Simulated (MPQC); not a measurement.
# PH2F (phosphinous fluoride(8ci,9ci)): UHF/pc-0-aug (Cartesian functions)

What is the vertical ionisation energy of PH2F (phosphinous fluoride(8ci,9ci)) at UHF/pc-0-aug (Cartesian functions)? 

The results are computed with MPQC 2.3.1.

2 further runs of the same task are left out: 2 set aside as unsound or not needed.

## 1. Starting point

The species is PH2F (4 atoms), meant as a singlet with charge 0. SMILES: `FP`. The coordinates come from a GFN2-xTB relaxation.

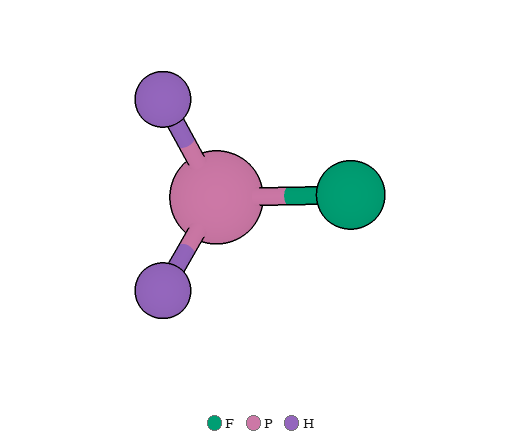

The structure, seen from a chosen angle (fluorine teal, phosphorus pink, hydrogen purple).

## 2. Energy and gradient at UHF/pc-0-aug (Cartesian functions)

run.in

```
% FH2P
molecule<Molecule>: (
  symmetry = auto
  unit = bohr
  { atoms geometry } = {
    F  [ 2.19310276   1.26394332  -0.42076642 ]
    P  [ -0.13611697  -0.69746012  -0.90644493 ]
    H  [ -1.99160126   1.08519412  -0.24483292 ]
    H  [ -0.06538452  -1.65167732   1.57206316 ]
  }
)
basis<GaussianBasisSet>: (
  name = "pc-0-aug"
  molecule = $:molecule
  puream = no
)
mpqc: (
  checkpoint = no
  savestate = no
  restart = no
  do_energy = yes
  do_gradient = yes
  optimize = no
  mole<UHF>: (
    molecule = $:molecule
    basis = $:basis
    total_charge = 0
    multiplicity = 1
    memory = 1000000000
    print_evals = yes
    print_npa = yes
    maxiter = 60
    guess_wavefunction<UHF>: (
      molecule = $:molecule
      total_charge = 0
      multiplicity = 1
      memory = 1000000000
      value_accuracy = 1e-3
      basis<GaussianBasisSet>: (
        name = "MINI (Huzinaga)"
        molecule = $:molecule
      )
    )
  )
)
```

Launch:

```bash
$ mpqc run.in > run.out
```

Output (excerpt; [...] marks lines left out):

```text
MPQC: Massively Parallel Quantum Chemistry
[...]
      USCF::init: total charge = 0
[...]
      iter     1 energy = -438.4815994646 delta = 5.91393e-01
[...]
  <S^2>      = -0.000000
  total scf energy = -440.8454622899
[...]
Value of the MolecularEnergy: -440.8454622899
  Gradient of the MolecularEnergy:
      1   -0.0401410841
      2   -0.0291475101
      3   -0.0013419313
      4    0.0311032373
      5    0.0211728524
      6   -0.0010989399
      7    0.0093028659
      8   -0.0028193859
      9    0.0057338095
     10   -0.0002650191
     11    0.0107940437
     12   -0.0032929383
[...]
      symmetry = c1
[...]
      nbasis = 36
[...]
    nalpha = 13
    nbeta = 13
[...]
```

Wall time 4.5 s (1 thread of Intel Xeon at 2.50GHz (Skylake/Cascade Lake), shared host).

## 3. The doublet cation

run.in

```
% FH2P
molecule<Molecule>: (
    symmetry = auto
    unit = bohr
    { atoms geometry } = {
        F  [ 2.19310276 1.26394332 -0.42076642 ]
        P  [ -0.13611697 -0.69746012 -0.90644493 ]
        H  [ -1.99160126 1.08519412 -0.24483292 ]
        H  [ -0.06538452 -1.65167732 1.57206316 ]
    }
)
basis<GaussianBasisSet>: (
    name = "pc-0-aug"
    molecule = $:molecule
    puream = no
)
mpqc: (
    checkpoint = no
    savestate = no
    restart = no
    do_energy = yes
    do_gradient = yes
    optimize = no
    mole<UHF>: (
        molecule = $:molecule
        basis = $:basis
        total_charge = 1
        multiplicity = 2
        memory = 1000000000
        print_evals = yes
        print_npa = yes
        maxiter = 60
        guess_wavefunction<UHF>: (
            molecule = $:molecule
            total_charge = 1
            multiplicity = 2
            memory = 1000000000
            value_accuracy = 1e-3
            basis<GaussianBasisSet>: (
                name = "MINI (Huzinaga)"
                molecule = $:molecule
            )
        )
    )
)
```

Launch:

```bash
$ mpqc run.in > run.out
```

Output (excerpt; [...] marks lines left out):

```text
MPQC: Massively Parallel Quantum Chemistry
[...]
      USCF::init: total charge = 1
[...]
      iter     1 energy = -437.9290534284 delta = 5.64791e-01
[...]
  <S^2>      = 0.753355
  total scf energy = -440.4544562028
[...]
Value of the MolecularEnergy: -440.4544562028
  Gradient of the MolecularEnergy:
      1   -0.0146383661
      2    0.0019911087
      3    0.0185320055
      4    0.0037418268
      5   -0.0343234530
      6   -0.0556951133
      7    0.0181554247
      8   -0.0018975058
      9    0.0305690467
     10   -0.0072588854
     11    0.0342298501
     12    0.0065940611
[...]
      symmetry = c1
[...]
      nbasis = 36
[...]
    nalpha = 13
    nbeta = 12
[...]
```

It took 5.7 s on 1 thread of Intel Xeon at 2.50GHz (Skylake/Cascade Lake), shared host.

## 4. Results

Level: UHF/pc-0-aug (Cartesian functions).

| quantity | value |
| --- | --- |
| singlet PH2F: total energy | -440.84546 Eh |
| singlet PH2F: largest force on an atom | 2.552 eV/Å |
| doublet cation: total energy | -440.45446 Eh |
| doublet cation: ⟨S²⟩ | 0.753 |
| doublet cation: largest force on an atom | 3.370 eV/Å |
| vertical ionisation energy (to the doublet cation) | 10.640 eV |

What this shows: The vertical ionisation energy comes to 10.64 eV (1027 kJ/mol). The largest force (singlet PH2F) is 2.55 eV/Å: the shape isn't a stationary point for this species at this level.
